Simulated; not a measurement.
Geometry relaxation of AlPH4F2

System: AlPH4F2.
Method: RKS PBE-D4/6-31G*.

The input holds or restrains some coordinates. It belongs to a series of runs on one base structure; here: pulled along the bonds that form and break, towards end B. Figures and captions count atoms from 1; the log counts them from 0 in places.

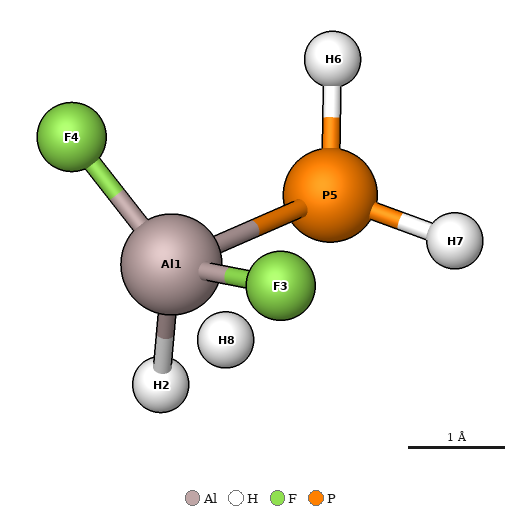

Figure 1. The structure as given in the input (ball-and-stick view, seen at a tilt; atoms are numbered from 1 in the order of the input). Sticks mark near contacts. Bond lengths as drawn: Al–F 1.69 Å, Al–H 1.91 Å, Al–P 2.58 Å and H–P 1.42 Å.

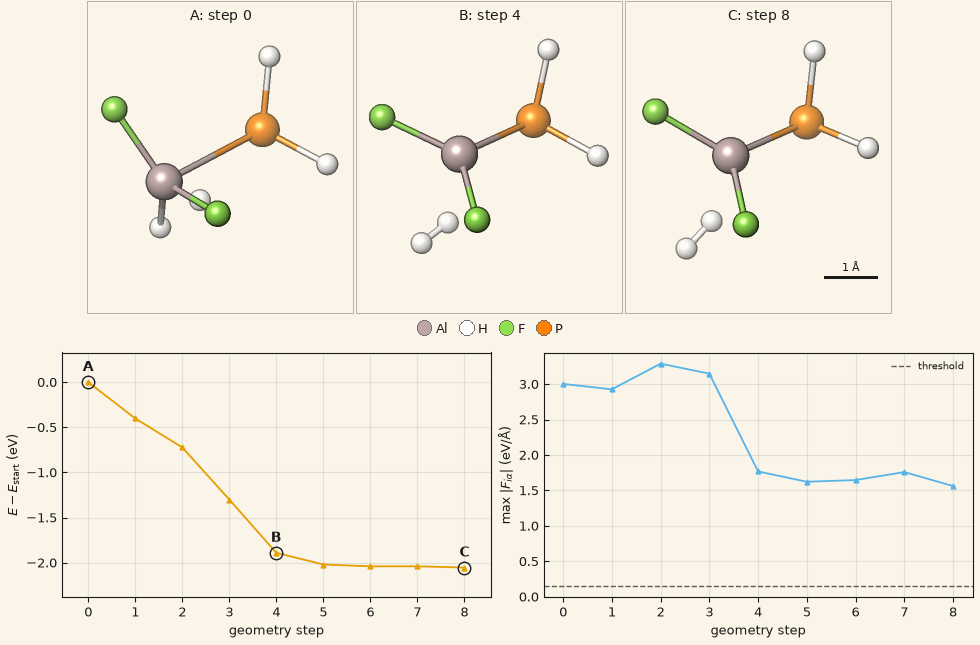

Figure 2. Frames of the restrained relaxation (ball-and-stick view, seen at a tilt) above the curves, on which the letters mark them (the first geometry is step 0 here and step 1 in the log).

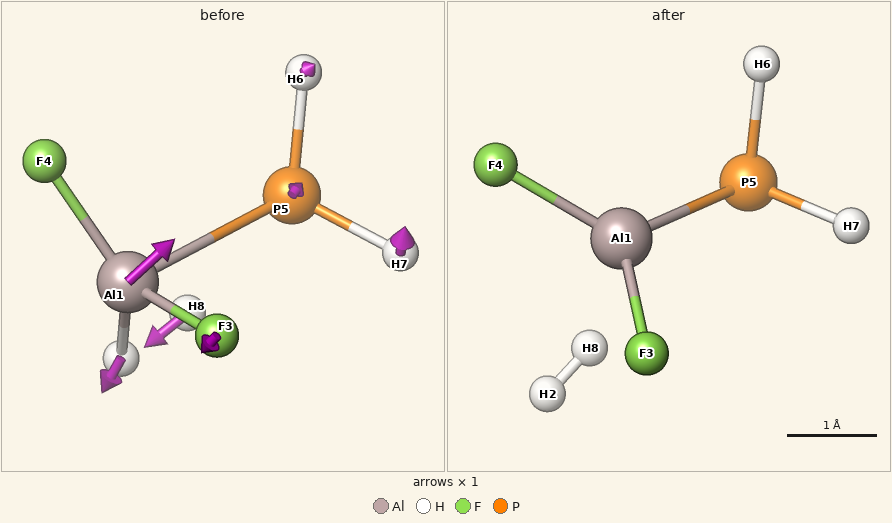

Figure 3. Before (left) and after (right) the restrained relaxation, at one scale (ball-and-stick view, seen at a tilt). The pink arrows give the displacements, at true length. Al1 moves most after the best rigid fit: 0.73 Å. By element the largest moves are Al 0.73 Å, H 0.64 Å, F 0.32 Å, P 0.22 Å. Among the contacts that change: Al1–H2 1.910 → 2.761 Å, Al1–P5 2.580 → 2.291 Å, H2–H8 0.979 → 0.717 Å, Al1–F3 1.690 → 1.669 Å. New bonds form: H2–H8 (0.98 → 0.72 Å). Among the angles that change: F3–Al1–P5 97.0° → 123.1°, F4–Al1–P5 101.2° → 120.1°, Al1–P5–H6 109.5° → 93.8°. Over 8 geometry steps the energy falls by 2.054 eV. Largest force component: 3 eV/Å at the start, 1.6 eV/Å at the end. (Atoms are counted from 1 in the order of the input.)

These pictures come from the run below.

**Input**
```yaml
crystal:
  periodic: [false, false, false]
  atoms:
    - { symbol: Al, position_ang: [0.0, 0.0, 0.0] }
    - { symbol: H, position_ang: [0.0, 0.0, 1.91] }
    - { symbol: F, position_ang: [1.4635, 0.0, -0.845] }
    - { symbol: F, position_ang: [-1.4635, 0.0, -0.845] }
    - { symbol: P, position_ang: [0.1078, -2.446, 0.8135] }
    - { symbol: H, position_ang: [-0.6605, -3.268, -0.0528] }
    - { symbol: H, position_ang: [1.4574, -2.8876, 0.8103] }
    - { symbol: H, position_ang: [0.043, -0.9763, 1.965] }
basis:
  gaussian: { orbitals: "6-31G*" }
hamiltonian:
  xc: pbe
  dispersion: d4
relax:
  f_tol: 0.15
  max_steps: 25
  restrain:
    - { distance: [0, 4], at: 2.28, k: 30.0 }
    - { distance: [7, 1], at: 0.66, k: 30.0 }
    - { distance: [0, 1], at: 2.76, k: 30.0 }
    - { distance: [7, 4], at: 2.62, k: 30.0 }
```

Launch command:
```bash
dft run input.yaml --threads 1 --pin off --max-ram 2048MiB --backend cpu --events-out ev --progress --plain --runs-dir out
```

**What the program printed**
```
The last accepted step is kept in [file] (removed where the run ends without a failure and the disk answers)
Engine: dft, x86_64-unknown-linux-gnu
Functional definition: PBE
  parameter kappa = 0.804
  parameter beta = 0.06672455060314922
  exchange = pbe_x(kappa = kappa, mu = beta*pi^2/3)
  correlation = pbe_c(beta = beta)
854 factors; their error is unknown
mean field evaluation 1: about -21366.6178 eV, gradient 5.2e1 eV
mean field evaluation 2: about -21335.9257 eV, gradient 1.4e2 eV
mean field evaluation 4: about -21371.2332 eV, gradient 8.3e0 eV
mean field evaluation 8: about -21371.3732 eV, gradient 9.7e-2 eV
mean field evaluation 16: about -21371.3407 eV, gradient 6.8e-5 eV
mean field -21371.34065693 eV, -785.3822831270 hartree, gradient 6.8e-5 eV, S^2 0.000000; 0 other end points of the search recorded, 0 dependent functions left out
the calculation of the forces begins
reference -21371.34070413 eV, -785.3822848616 hartree; 25, 25 occupied and 51, 51 virtual orbitals, 854 factors
relax step   1: F+E_penalty+E_count = -21371.49219146 eV  Δ(F+E_penalty+E_count) = +0.000e0 eV  max|allowed force component| = 3.003e0 eV/Å  E_restraint = 22.18985313 eV  max|allowed force component, restraints' pulls added| = 2.785e1 eV/Å  Δτ_max = 0.0000 Å  (26 SCF iters, accepted)
  distance Al 0 - P 4 = 2.5800 Å
  distance H 7 - H 1 = 0.9788 Å
  distance Al 0 - H 1 = 1.9100 Å
  distance H 7 - P 4 = 1.8682 Å
these checks for a lower state are left out or cut short: starts, cluster_reference, orbital_swaps, neighbouring_geometries, increment
854 factors; their error is unknown
mean field -21371.74401662 eV, -785.3971063222 hartree, gradient 1.9e-5 eV, S^2 0.000000; 0 other end points of the search recorded, 0 dependent functions left out
the calculation of the forces begins
reference -21371.74406344 eV, -785.3971080431 hartree; 25, 25 occupied and 51, 51 virtual orbitals, 854 factors
relax step   2: F+E_penalty+E_count = -21371.89408668 eV  Δ(F+E_penalty+E_count) = -4.019e-1 eV  max|allowed force component| = 2.926e0 eV/Å  E_restraint = 8.50605514 eV  max|allowed force component, restraints' pulls added| = 1.575e1 eV/Å  Δτ_max = 0.1941 Å  (33 SCF iters, accepted)
  distance Al 0 - P 4 = 2.4972 Å
  distance H 7 - H 1 = 0.7874 Å
  distance Al 0 - H 1 = 2.2309 Å
  distance H 7 - P 4 = 2.1470 Å
these checks for a lower state are left out or cut short: starts, cluster_reference, orbital_swaps, neighbouring_geometries, increment
854 factors; their error is unknown
mean field evaluation 32: about -21372.0658 eV, gradient 5.4e-6 eV
mean field -21372.06578223 eV, -785.4089309905 hartree, gradient 5.4e-6 eV, S^2 0.000000; 0 other end points of the search recorded, 0 dependent functions left out
the calculation of the forces begins
reference -21372.06582927 eV, -785.4089327191 hartree; 25, 25 occupied and 51, 51 virtual orbitals, 854 factors
relax step   3: F+E_penalty+E_count = -21372.21529064 eV  Δ(F+E_penalty+E_count) = -3.212e-1 eV  max|allowed force component| = 3.289e0 eV/Å  E_restraint = 1.83119505 eV  max|allowed force component, restraints' pulls added| = 7.381e0 eV/Å  Δτ_max = 0.1946 Å  (33 SCF iters, accepted)
  distance Al 0 - P 4 = 2.3877 Å
  distance H 7 - H 1 = 0.6938 Å
  distance Al 0 - H 1 = 2.5222 Å
  distance H 7 - P 4 = 2.3902 Å
these checks for a lower state are left out or cut short: starts, cluster_reference, orbital_swaps, neighbouring_geometries, increment
854 factors; their error is unknown
mean field -21372.64632064 eV, -785.4302653834 hartree, gradient 9.1e-6 eV, S^2 0.000000; 0 other end points of the search recorded, 0 dependent functions left out
the calculation of the forces begins
reference -21372.64636818 eV, -785.4302671305 hartree; 25, 25 occupied and 51, 51 virtual orbitals, 854 factors
relax step   4: F+E_penalty+E_count = -21372.79260588 eV  Δ(F+E_penalty+E_count) = -5.773e-1 eV  max|allowed force component| = 3.147e0 eV/Å  E_restraint = 0.10116802 eV  max|allowed force component, restraints' pulls added| = 2.431e0 eV/Å  Δτ_max = 0.1992 Å  (31 SCF iters, accepted)
  distance Al 0 - P 4 = 2.2917 Å
  distance H 7 - H 1 = 0.6885 Å
  distance Al 0 - H 1 = 2.7360 Å
  distance H 7 - P 4 = 2.5478 Å
these checks for a lower state are left out or cut short: starts, cluster_reference, orbital_swaps, neighbouring_geometries, increment
854 factors; their error is unknown
mean field -21373.23592044 eV, -785.4519327766 hartree, gradient 7.8e-6 eV, S^2 0.000000; 0 other end points of the search recorded, 0 dependent functions left out
the calculation of the forces begins
reference -21373.23596723 eV, -785.4519344960 hartree; 25, 25 occupied and 51, 51 virtual orbitals, 854 factors
relax step   5: F+E_penalty+E_count = -21373.38263157 eV  Δ(F+E_penalty+E_count) = -5.900e-1 eV  max|allowed force component| = 1.768e0 eV/Å  E_restraint = 0.08798422 eV  max|allowed force component, restraints' pulls added| = 2.225e0 eV/Å  Δτ_max = 0.1916 Å  (31 SCF iters, accepted)
  distance Al 0 - P 4 = 2.2911 Å
  distance H 7 - H 1 = 0.7124 Å
  distance Al 0 - H 1 = 2.8125 Å
  distance H 7 - P 4 = 2.6354 Å
these checks for a lower state are left out or cut short: starts, cluster_reference, orbital_swaps, neighbouring_geometries, increment
854 factors; their error is unknown
mean field -21373.36579592 eV, -785.4567056125 hartree, gradient 2.3e-5 eV, S^2 0.000000; 0 other end points of the search recorded, 0 dependent functions left out
the calculation of the forces begins
reference -21373.36584303 eV, -785.4567073436 hartree; 25, 25 occupied and 51, 51 virtual orbitals, 854 factors
relax step   6: F+E_penalty+E_count = -21373.51207705 eV  Δ(F+E_penalty+E_count) = -1.294e-1 eV  max|allowed force component| = 1.622e0 eV/Å  E_restraint = 0.05003896 eV  max|allowed force component, restraints' pulls added| = 4.103e-1 eV/Å  Δτ_max = 0.1996 Å  (28 SCF iters, accepted)
  distance Al 0 - P 4 = 2.2842 Å
  distance H 7 - H 1 = 0.7158 Å
  distance Al 0 - H 1 = 2.7709 Å
  distance H 7 - P 4 = 2.6295 Å
these checks for a lower state are left out or cut short: starts, cluster_reference, orbital_swaps, neighbouring_geometries, increment
854 factors; their error is unknown
mean field -21373.38557495 eV, -785.4574324785 hartree, gradient 2.4e-5 eV, S^2 0.000000; 0 other end points of the search recorded, 0 dependent functions left out
the calculation of the forces begins
reference -21373.38562190 eV, -785.4574342037 hartree; 25, 25 occupied and 51, 51 virtual orbitals, 854 factors
relax step   7: F+E_penalty+E_count = -21373.53212775 eV  Δ(F+E_penalty+E_count) = -2.005e-2 eV  max|allowed force component| = 1.646e0 eV/Å  E_restraint = 0.04870578 eV  max|allowed force component, restraints' pulls added| = 1.647e-1 eV/Å  Δτ_max = 0.0880 Å  (27 SCF iters, accepted)
  distance Al 0 - P 4 = 2.2904 Å
  distance H 7 - H 1 = 0.7152 Å
  distance Al 0 - H 1 = 2.7634 Å
  distance H 7 - P 4 = 2.6287 Å
these checks for a lower state are left out or cut short: starts, cluster_reference, orbital_swaps, neighbouring_geometries, increment
854 factors; their error is unknown
mean field evaluation 64: about -21373.4185 eV, gradient 1.2e-3 eV
mean field -21373.38525303 eV, -785.4574206482 hartree, gradient 7.6e-6 eV, S^2 0.000000; 0 other end points of the search recorded, 0 dependent functions left out
the calculation of the forces begins
reference -21373.38529992 eV, -785.4574223713 hartree; 25, 25 occupied and 51, 51 virtual orbitals, 854 factors
relax step   8: F+E_penalty+E_count = -21373.53196314 eV  Δ(F+E_penalty+E_count) = +1.646e-4 eV  max|allowed force component| = 1.759e0 eV/Å  E_restraint = 0.04419718 eV  max|allowed force component, restraints' pulls added| = 1.768e-1 eV/Å  Δτ_max = 0.0303 Å  (28 SCF iters, accepted)
  distance Al 0 - P 4 = 2.2903 Å
  distance H 7 - H 1 = 0.7125 Å
  distance Al 0 - H 1 = 2.7626 Å
  distance H 7 - P 4 = 2.6289 Å
these checks for a lower state are left out or cut short: starts, cluster_reference, orbital_swaps, neighbouring_geometries, increment
854 factors; their error is unknown
mean field -21373.39886522 eV, -785.4579208869 hartree, gradient 8.3e-6 eV, S^2 0.000000; 0 other end points of the search recorded, 0 dependent functions left out
the calculation of the forces begins
reference -21373.39891208 eV, -785.4579226089 hartree; 25, 25 occupied and 51, 51 virtual orbitals, 854 factors
relax step   9: F+E_penalty+E_count = -21373.54581106 eV  Δ(F+E_penalty+E_count) = -1.385e-2 eV  max|allowed force component| = 1.562e0 eV/Å  E_restraint = 0.05257250 eV  max|allowed force component, restraints' pulls added| = 9.693e-2 eV/Å  Δτ_max = 0.0813 Å  (28 SCF iters, accepted)
  distance Al 0 - P 4 = 2.2915 Å
  distance H 7 - H 1 = 0.7165 Å
  distance Al 0 - H 1 = 2.7608 Å
  distance H 7 - P 4 = 2.6334 Å
854 factors; their error is unknown
mean field -21373.39886522 eV, -785.4579208869 hartree, gradient 8.2e-6 eV, S^2 0.000000; 1 other end points of the search recorded, 0 dependent functions left out
the calculation of the forces begins
reference -21373.39891208 eV, -785.4579226089 hartree; 25, 25 occupied and 51, 51 virtual orbitals, 854 factors
Total energy: -21373.54585791 eV, -785.4633227686 hartree
Atom 0 at     0.043337    -0.660794    -0.281609 Å, force    -0.019439     0.339896    -0.209650 eV/Å
Atom 1 at     0.057956     0.304868     2.304796 Å, force     0.165465     1.561804     0.316253 eV/Å
Atom 2 at     1.429063     0.218256    -0.583812 Å, force    -0.060041    -0.043840     0.026941 eV/Å
Atom 3 at    -1.396017     0.000475    -0.807881 Å, force     0.073176    -0.027031     0.031929 eV/Å
Atom 4 at     0.050436    -2.665192     0.828888 Å, force     0.029560    -0.569011    -0.066853 eV/Å
Atom 5 at    -0.597031    -3.372405    -0.246718 Å, force     0.023444     0.028356     0.052674 eV/Å
Atom 6 at     1.375068    -3.010560     0.384694 Å, force    -0.038571     0.016142     0.015438 eV/Å
Atom 7 at    -0.015111    -0.392546     2.157642 Å, force    -0.173594    -1.306317    -0.166732 eV/Å
Dipole moment:     0.072133    -0.278335     0.061035 e Å
```

**Trajectory as extended XYZ (Å, eV, eV/Å), 9 frames, from step=1 to step=9**
```
8
Properties=species:S:1:pos:R:3:forces:R:3 step=1 energy=-21371.49219
Al    0.0000    0.0000    0.0000    0.3515  -3.0026  -0.6200
H     0.0000    0.0000    1.9100    0.1525  -0.0300   0.1019
F     1.4635    0.0000   -0.8450   -0.3393   0.9676   0.3547
F    -1.4635    0.0000   -0.8450    0.3467   0.7402   0.5200
P     0.1078   -2.4460    0.8135   -0.0542   1.6693  -0.1696
H    -0.6605   -3.2680   -0.0528    0.1323  -0.5508   0.2139
H     1.4574   -2.8876    0.8103   -0.0548  -0.3571  -0.3126
H     0.0430   -0.9763    1.9650   -0.5347   0.5634  -0.0883
8
Properties=species:S:1:pos:R:3:forces:R:3 step=2 energy=-21371.89409
Al    0.0049   -0.1125   -0.1268    0.2329  -2.9262  -0.0633
H     0.0030   -0.0259    2.1023    0.0973   0.7957   0.0618
F     1.4837    0.0122   -0.8643    0.2882   1.0069  -0.0841
F    -1.4807    0.0093   -0.8606   -0.1554   0.7364   0.1277
P     0.1162   -2.4662    0.6999   -0.2512   2.2257   1.5042
H    -0.6687   -3.2881   -0.0644   -0.1101  -1.2084  -0.9969
H     1.4600   -2.8947    0.8041    0.1260  -0.4647  -0.6917
H     0.0293   -0.8119    2.0657   -0.2278  -0.1654   0.1423
8
Properties=species:S:1:pos:R:3:forces:R:3 step=3 energy=-21372.21529
Al    0.0111   -0.2591   -0.2547    0.1122  -2.7398  -0.0597
H     0.0030    0.0034    2.2538    0.0035   3.2890   0.3702
F     1.5023    0.0371   -0.8761    0.5130   1.1078  -0.1647
F    -1.4940    0.0277   -0.8667   -0.2738   0.7480   0.0259
P     0.1129   -2.4794    0.6176    0.0770   2.0417   2.1272
H    -0.6691   -3.3162   -0.0981   -0.3600  -1.3850  -1.3778
H     1.4595   -2.9036    0.7830   -0.0480  -0.3302  -0.7622
H     0.0219   -0.6878    2.1972   -0.0237  -2.7315  -0.1589
8
Properties=species:S:1:pos:R:3:forces:R:3 step=4 energy=-21372.79261
Al    0.0174   -0.4341   -0.3498    0.3530  -0.8364  -0.9067
H     0.0053    0.0825    2.3369    0.0106   3.1474   0.3057
F     1.5314    0.1016   -0.8704   -0.7838   0.4331   0.3039
F    -1.5096    0.0682   -0.8527    0.7069   0.2221   0.2878
P     0.0944   -2.5142    0.6091   -0.0339   1.1293   1.9656
H    -0.6620   -3.3595   -0.1525   -0.1341  -1.0645  -1.1041
H     1.4542   -2.9180    0.7417   -0.1141  -0.2809  -0.7190
H     0.0165   -0.6045    2.2938   -0.0045  -2.7501  -0.1332
8
Properties=species:S:1:pos:R:3:forces:R:3 step=5 energy=-21373.38263
Al    0.0474   -0.6000   -0.4406   -0.2117  -1.2283   0.5468
H     0.0327    0.2003    2.2555    0.1164   1.7676  -0.1147
F     1.4167    0.1983   -0.7602    1.3150   0.8480  -0.3507
F    -1.3863    0.1031   -0.7492   -1.0613   0.5777  -0.3423
P     0.0151   -2.5747    0.7208    0.0317  -0.3132   0.5615
H    -0.5800   -3.4360   -0.2448    0.2121  -0.1451  -0.2476
H     1.4030   -2.9640    0.6225   -0.3068  -0.0226  -0.3171
H    -0.0008   -0.5048    2.3519   -0.0954  -1.4842   0.2641
8
Properties=species:S:1:pos:R:3:forces:R:3 step=6 energy=-21373.51208
Al    0.0673   -0.6176   -0.3398   -0.1218   0.1012  -0.2524
H     0.0490    0.2644    2.2869    0.2674   1.6224   0.0696
F     1.4538    0.2215   -0.7078    0.0729   0.0690   0.0327
F    -1.3905    0.0551   -0.7722   -0.0369   0.1017  -0.0394
P     0.0331   -2.6042    0.7871    0.2168  -0.7533   0.2165
H    -0.5613   -3.4410   -0.2100   -0.1249   0.1054  -0.1365
H     1.3662   -3.0146    0.4330   -0.0225   0.1082   0.0558
H    -0.0699   -0.4414    2.2789   -0.2510  -1.3546   0.0536
8
Properties=species:S:1:pos:R:3:forces:R:3 step=7 energy=-21373.53213
Al    0.0453   -0.6490   -0.3239    0.1635   0.3375  -0.1448
H     0.0343    0.2801    2.2786    0.1777   1.6460   0.1508
F     1.4393    0.2002   -0.6789   -0.1117  -0.0512   0.0342
F    -1.3999    0.0552   -0.7611    0.0113  -0.0256  -0.0118
P     0.0565   -2.6388    0.8102   -0.1357  -0.5523   0.0571
H    -0.5763   -3.3679   -0.2566    0.0564  -0.0233   0.0260
H     1.3902   -3.0282    0.4564    0.0124   0.0388  -0.1012
H    -0.0417   -0.4295    2.2312   -0.1739  -1.3699  -0.0104
8
Properties=species:S:1:pos:R:3:forces:R:3 step=8 energy=-21373.53196
Al    0.0493   -0.6503   -0.3131    0.1006   0.3087  -0.1456
H     0.0319    0.2870    2.2855    0.1839   1.7590   0.2262
F     1.4405    0.2025   -0.6627   -0.0721  -0.0315   0.0263
F    -1.3977    0.0466   -0.7554    0.0094  -0.0118  -0.0158
P     0.0572   -2.6451    0.8121   -0.0926  -0.5592   0.0513
H    -0.5802   -3.3726   -0.2526    0.0398  -0.0079   0.0185
H     1.3877   -3.0290    0.4386    0.0126   0.0327  -0.0761
H    -0.0411   -0.4170    2.2037   -0.1814  -1.4901  -0.0848
8
Properties=species:S:1:pos:R:3:forces:R:3 step=9 energy=-21373.54581
Al    0.0433   -0.6608   -0.2816   -0.0194   0.3399  -0.2097
H     0.0580    0.3049    2.3048    0.1655   1.5618   0.3163
F     1.4291    0.2183   -0.5838   -0.0600  -0.0438   0.0269
F    -1.3960    0.0005   -0.8079    0.0732  -0.0270   0.0319
P     0.0504   -2.6652    0.8289    0.0296  -0.5690  -0.0669
H    -0.5970   -3.3724   -0.2467    0.0234   0.0284   0.0527
H     1.3751   -3.0106    0.3847   -0.0386   0.0161   0.0154
H    -0.0151   -0.3925    2.1576   -0.1736  -1.3063  -0.1667
```

**Results in brief**

```json
{"quantity": "outcome", "value": "converged under the restraints of the input"}
{"quantity": "total energy", "value": "−21373.5459 eV"}
{"quantity": "mean-field energy", "value": "−21373.3989 eV"}
{"quantity": "largest force (length of the vector) at the end, held atoms and coordinates included", "value": "1.602 eV/Å"}
{"quantity": "hardware", "value": "1 thread of AMD EPYC (Zen 5), 24 GiB of memory available, shared host"}
{"quantity": "wall time", "value": "9.3 s"}
{"quantity": "peak memory", "value": "0.16 GiB"}
```
